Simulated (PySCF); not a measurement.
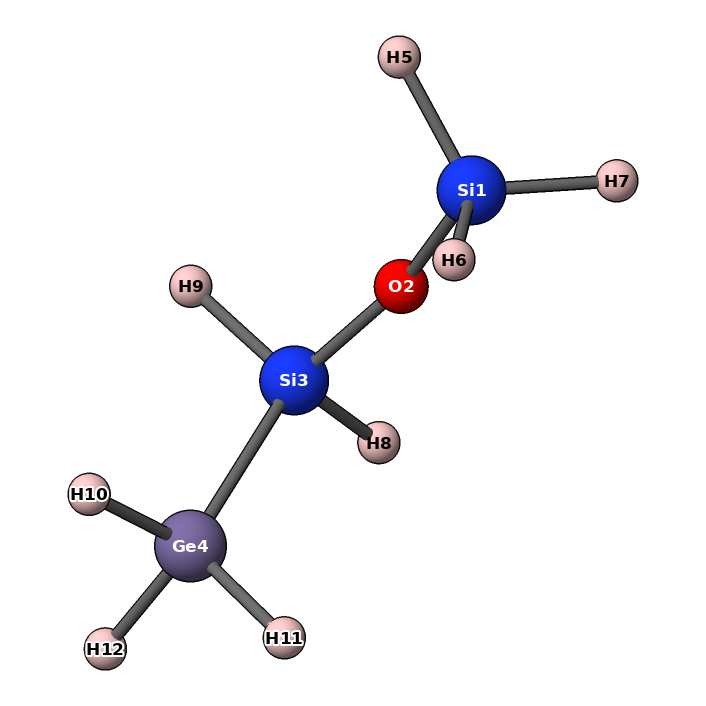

The questions are on isotropic NMR shieldings of the Si atoms. Geometry: an image of a reaction path computed with GFN2-xTB, not a minimum. Level of theory: GIAO PBE0/pcSseg-1 NMR shielding, non-relativistic, gas phase (PySCF 2.14.0).

Give the isotropic NMR shieldings of the Si atoms atom by atom.

| atom | σ (ppm) |
| --- | --- |
| Si1 | 391.0 |
| Si3 | 376.7 |

Run time: the PBE0/pcSseg-1 NMR shielding run behind this (12 atoms in its input) took 43 s on one thread (processor not recorded).
